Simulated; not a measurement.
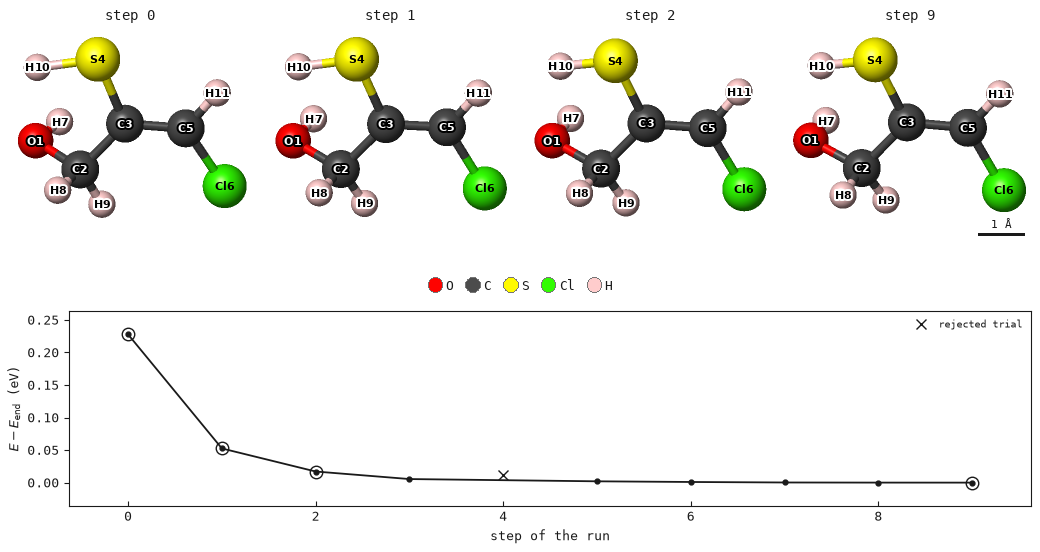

Frames of a relaxation of C3H5ClOS, marked on the history of the run. Style: ball-and-stick. Shown at a tilt.

The run was meant to prepare an end point of a later path (hydrogen shift) calculation, from a guessed geometry; whether the relaxed structure still is that end point isn't judged here.

All numbers below come from an electronic-structure code, RKS PBE-D4/def2-SVP. Set-up: no spin polarisation; force threshold 0.02 eV/Å; at most 50 steps.

> Describe the path.

The energy falls by 0.228 eV in 8 accepted moves (9 points after the start). The largest force component goes from 1.6 to 0.0092 eV/Å. The line search rejected the trial step at point 4 of the run, counted from 0. H7 moves most after the best rigid fit: 0.32 Å. Largest moves by element: H 0.32 Å, O 0.17 Å, Cl 0.12 Å, C 0.07 Å, S 0.06 Å. Near-neighbour distances that change, for instance: C2–H9 1.066 → 1.112 Å, O1–H7 1.019 → 0.977 Å, C5–Cl6 1.713 → 1.743 Å, C2–C3 1.488 → 1.517 Å. Bond angles that change, for instance: S4–C3–C5 115.2° → 119.6°, C3–S4–H10 95.2° → 91.7°, O1–C2–C3 109.6° → 112.9°. The run took 15 s on 2 threads of Intel(R) Xeon(R) 6975P-C (Granite Rapids), on a shared host, peak memory 0.18 GiB. From step 0 to 1: H7 moves most (0.16 Å), energy −0.175 eV. From step 1 to 2: H10 moves most (0.11 Å), energy −0.035 eV. From step 2 to 9: H7 moves most (0.11 Å), energy −0.017 eV.
